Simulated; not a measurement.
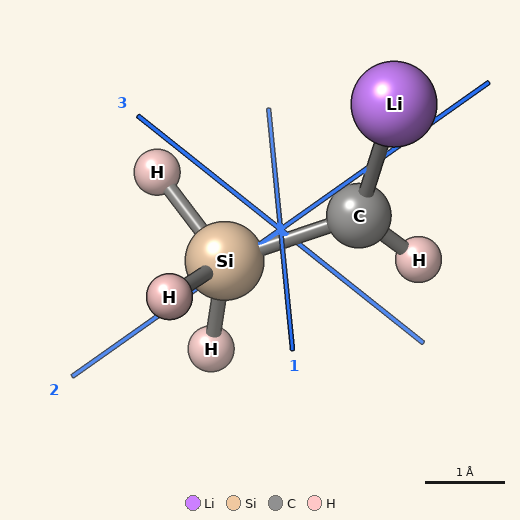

The three principal axes of inertia are drawn and numbered. Depth is shown by fading: the farther an atom, the more it takes the colour of the background. The species is neutral and a spin doublet. Computed geometry: PBE0-D4/def2-TZVP optimisation. No frequency run is at hand to confirm it as a minimum. Masses are those of the most abundant isotopes; constants are for the rigid equilibrium geometry.

Question: Which line is the a axis (least moment of inertia), which b and which c?

Answer: a is line 2, b is line 3, c is line 1; the moments are 14.3, 81.4, 90.0 u Å².

Question: What kind of rotor is it, and what are its rotational constants in GHz?

Answer: An asymmetric top (Cs): A = 35.4, B = 6.21, C = 5.62 GHz. Ray's parameter κ is −0.96, close to the prolate limit.

Run time: the PBE0-D4/def2-TZVP run behind this (7 atoms in its input) took 14 s of wall time on 2 threads of Arm Neoverse V1. The host was shared with other jobs. The program was a development build.
